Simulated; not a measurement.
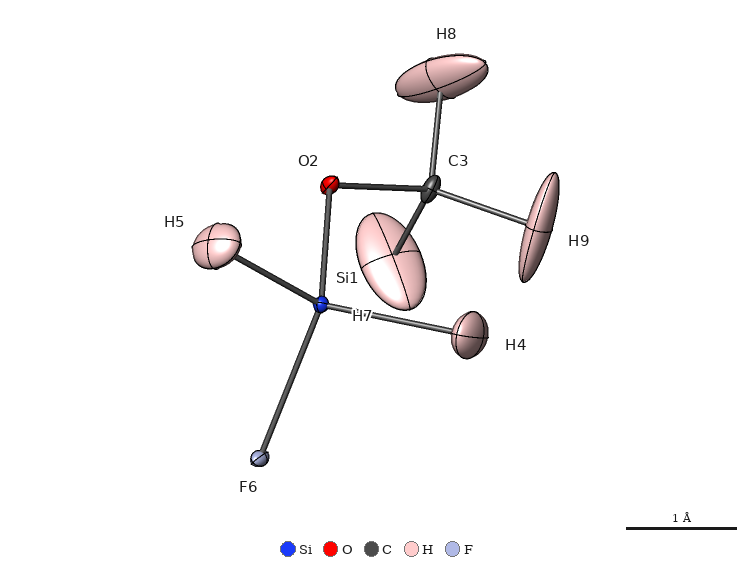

Displacement ellipsoids at the 50 % level, from the internal vibrations of the free molecule (harmonic, no overall translation or rotation; no half-axis is drawn under 0.075 Å). Vibrations computed with RKS PBE0-D4/def2-TZVP. Temperature: 100 K.

List U_eq and the three principal root-mean-square amplitudes for each kind of atom.

| atom | U_eq (Å²) | rms amplitudes (Å) |
| --- | --- | --- |
| Si1 | 0.00078 | 0.020, 0.023, 0.037 |
| O2 | 0.0029 | 0.029, 0.047, 0.074 |
| C3 | 0.0035 | 0.026, 0.044, 0.088 |
| H4 | 0.0210 | 0.088, 0.140, 0.189 |
| H5 | 0.0188 | 0.090, 0.144, 0.166 |
| F6 | 0.0026 | 0.026, 0.031, 0.078 |
| H7 | 0.0520 | 0.083, 0.184, 0.340 |
| H8 | 0.0520 | 0.092, 0.145, 0.356 |
| H9 | 0.0468 | 0.077, 0.139, 0.339 |

Timing: the PBE0-D4/def2-TZVP vibrational analysis behind this (9 atoms in its input) took 58 s of wall time on 4 threads of Arm Neoverse V1. The host was shared, so the time is rough. The program was a development build.
